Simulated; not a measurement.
## Run report: TiC, single-point calculation

TiC (Fm-3m, 2 atoms in the cell), computed with DFT, PBE, PAW with the program's default frozen-core files, scalar-relativistic, no spin polarisation.

Its volume is 0.86 times that of the source entry. It belongs to a series of runs on one base structure; here: volume scaled by 0.86, to set the pressure. Figures and captions count atoms from 1; the log counts them from 0 in places.

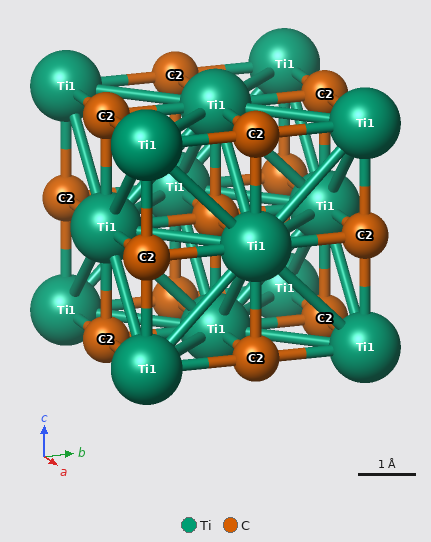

Figure 1. The structure (ball-and-stick view of the cell 4 times as large as that of the calculation, set on its symmetry axes, seen slightly off an axis; atoms are numbered from 1 in the order of the input).

**Key numbers**

- outcome: converged
- space group (tolerance 0.01 Å): Fm-3m (225)
- electrons treated: 16
- free energy: −2751.8741 eV
- Fermi energy: 17.430 eV
- pressure: 51.06 GPa
- largest force (length of the vector): under 0.001 eV/Å
- hardware: 1 thread of Arm Neoverse V2, 24 GiB of memory available, shared host
- wall time: 1.4 s
- peak memory: 0.3 GiB

**Remarks**

The cell is under a pressure of 51 GPa at this level, so it is not at its equilibrium volume.

**Input file**
```yaml
crystal:
  lattice:
    - [0.0, 2.0601670859, 2.0601670859]
    - [2.0601670859, 0.0, 2.0601670859]
    - [2.0601670859, 2.0601670859, 0.0]
  atoms:
    - { symbol: Ti, position: [0.0, 0.0, 0.0] }
    - { symbol: C, position: [0.5, 0.5, 0.5] }
kpoints:
  mp_grid: { grid: [16, 16, 16] }
scf:
  occupations: { method: fermi_dirac, width: 0.08 }
hamiltonian:
  xc: pbe
  pseudopotentials: { kind: paw }
output:
  forces: true
  stress: true
  eigenvalues: true
```

Launched with:
```bash
dft run input.yaml --threads 1 --pin off --max-ram 3584MiB --backend cpu --events-out ev --progress --plain --runs-dir out
```

**Log**
```
Engine: dft, aarch64-unknown-linux-gnu
Pseudopotentials: kind: paw
Pseudopotential: Ti, paw, valence charge 12, recommended cutoff 420 eV (normal), Ti.paw
Pseudopotential: C, paw, valence charge 4, recommended cutoff 420 eV (normal), C.paw
Functional definition: PBE
  parameter kappa = 0.804
  parameter beta = 0.06672455060314922
  exchange = pbe_x(kappa = kappa, mu = beta*pi^2/3)
  correlation = pbe_c(beta = beta)
Crystal: 2 atoms, lattice volume = 17.488 Å³
Basis set: ecut = 420 eV, 331 PW (Γ), exchange–correlation on 40×40×40 points (8 copies of the dense FFT grid, shifted against one another)
Bands: 12, of which v1, the nominal top of the filled ones, is band 8 counted from 1 (7 counted from 0)
Symmetry: 48 space group operations
Space group: Fm-3m (ITA 225), of the structure as read, at distance tolerance 2.6e-5 Å
k-points: 145 of 4096
Non-local potential: Ti, projectors of the file, l = 0: 3, l = 1: 2, l = 2: 3, l = 3: 1
Non-local potential: C, projectors of the file, l = 0: 2, l = 1: 2, l = 2: 1
PAW form: soft (Blöchl's): semilocal exchange-correlation on the pseudo side does not see the compensation charge
PAW one-centre angular grid: Ti, 590 points (default); XC on 64 Gauss nodes
PAW one-centre angular grid: C, 110 points (default); XC on 64 Gauss nodes
Initial density: superposition of atomic densities (neutral atoms: chi_scale 0, normalization atom), corrected by the library's trained network
Initial wavefunctions: pseudopotential atomic-orbital guess
Functional: x = pbe(κ = 0.804, μ = 0.2195149727645171), c = pbe(β = 0.06672455060314922)
SCF iter   1: F=—  HF=-2751.874661 eV  |F-HF|=—  |Δ(HF+E_count)|=         —  Δρ=4.21e-3  dr2=2.56e-3  ethr=1.77e-3  ⟨swp⟩=4.4  Hψ=8833  notcnv=0
preconditioner: auto → none  [metal: Δε(μ)=0.076 eV  Ē_g=20.674 eV  σ=0.080 eV  W_gap=0.23  n_scr=8 (ndim 8)  ℏωp=33.2 eV  f_vac=0.000  D(μ)=0.28/eV (n_scr^D=0)  sad-step TF]
SCF iter   2: F=—  HF=-2751.874251 eV  |F-HF|=—  |Δ(HF+E_count)|=   4.10e-4  Δρ=2.83e-3  dr2=1.30e-3  ethr=1.60e-5  ⟨swp⟩=1.0  Hψ=2900  notcnv=0
SCF iter   3: F=—  HF=-2751.874063 eV  |F-HF|=—  |Δ(HF+E_count)|=   1.88e-4  Δρ=2.53e-4  dr2=2.24e-6  ethr=8.10e-6  ⟨swp⟩=2.2  Hψ=2095  notcnv=0
SCF iter   4: F=—  HF=-2751.874067 eV  |F-HF|=—  |Δ(HF+E_count)|=   4.35e-6  Δρ=2.04e-5  dr2=5.49e-8  ethr=1.40e-8  ⟨swp⟩=2.4  Hψ=2589  notcnv=0
iter 5 did not close the SCF: its close was put off for the readings that it lacked (scf_convergence_deferred on its scf_iter line)
SCF iter   5: F=-2751.874067 eV  HF=-2751.874067 eV  |F-HF|=1.01e-9  |Δ(HF+E_count)|=   3.39e-9  Δρ=4.06e-6  dr2=1.64e-9  ethr=3.43e-10  ⟨swp⟩=2.4  Hψ=2613  notcnv=0
SCF iter   6: F=-2751.874067 eV  HF=-2751.874067 eV  |F-HF|=6.41e-11  |Δ(HF+E_count)|=  4.74e-10  Δρ=7.37e-7  dr2=6.68e-11  ethr=1.03e-11  ⟨swp⟩=1.8  Hψ=5404  notcnv=0
SCF 1 converged in 6 iterations: F = -2751.874067 eV  dr2 = 6.68e-11
  greatest PAW one-centre occupation: 0.999 electrons in one spin orbital (limit 2), on the Ti atom at site 0 (counted from 0), in its partial waves of l = 0
SCF converged after 6 iterations
Free energy (F): -2751.874067 eV
Harris-Foulkes:  -2751.874067 eV  (|F-HF|=6.41e-11)
Internal energy: -2751.868119 eV  (E = F + TS)
E sigma→0 (E₀):  -2751.871093 eV
Entropy (-TS):   -0.005948 eV (-2.974 meV/atom)
Fermi energy:    17.430402 eV
--- Per-component energies (eV) ---
  E_band       = -66.477113
  E_kinetic    = 372.591454
  E_local      = -684.944897  (includes V_loc(G=0)·N_el)
  E_nonlocal   = 32.987905
  E_hartree    = 288.975703
  E_xc         = -150.274352
  E_vxc        = -187.938306  (∫ρ·V_xc dr)
  E_paw        = -1146.556836  (= ΣΔE_a)
  E_vpaw       = -177.124526  (= ΣTr[D̂ρ^β])
  E_aug_tail   = 0.000102  (compensation charges beyond the density's cutoff)
  E_ewald      = -1464.647198
  E_smearing   = -0.005948  (= −TS)
  E_closure    = 0.000000  (closes the sum)
  Σ components = -2751.874067   (vs F -2751.874067, Δ=0.00e0)
--- Forces (eV/Å), atoms counted from 1 ---
  atom   1  Ti    -0.00000000     0.00000000     0.00000000
  atom   2  C      0.00000000    -0.00000000     0.00000000
  max |Σ_I F_I| component: 4.60e-30 eV/Å
--- Stress (GPa, compression-positive) ---
       51.055715      -0.000000      -0.000000
        0.000000      51.055715      -0.000000
       -0.000000      -0.000000      51.055715
  P = ⅓ Tr σ = 51.0557 GPa (510.557 kbar)
--- Band table (eV; the first three rows and the last of 145) ---
  k-point 0: bands = ["-38.6815", "-14.6137", "-14.6137", "-14.6137", "4.3631", "18.1605", "18.1605", "18.1605", "19.2985", "19.2985", "19.2985", "19.4838"]
  k-point 1: bands = ["-38.6761", "-14.6484", "-14.6166", "-14.6166", "4.4709", "17.6468", "17.9316", "17.9316", "18.5897", "18.5897", "19.6083", "20.5827"]
  k-point 2: bands = ["-38.6608", "-14.7465", "-14.6249", "-14.6249", "4.7859", "16.6672", "17.0477", "17.0477", "18.6828", "18.6828", "20.0400", "21.8425"]
  k-point 144: bands = ["-38.4903", "-15.1341", "-15.1341", "-14.9151", "7.4894", "14.0295", "14.0295", "14.3532", "20.7584", "20.7584", "21.7539", "23.7811"]
```
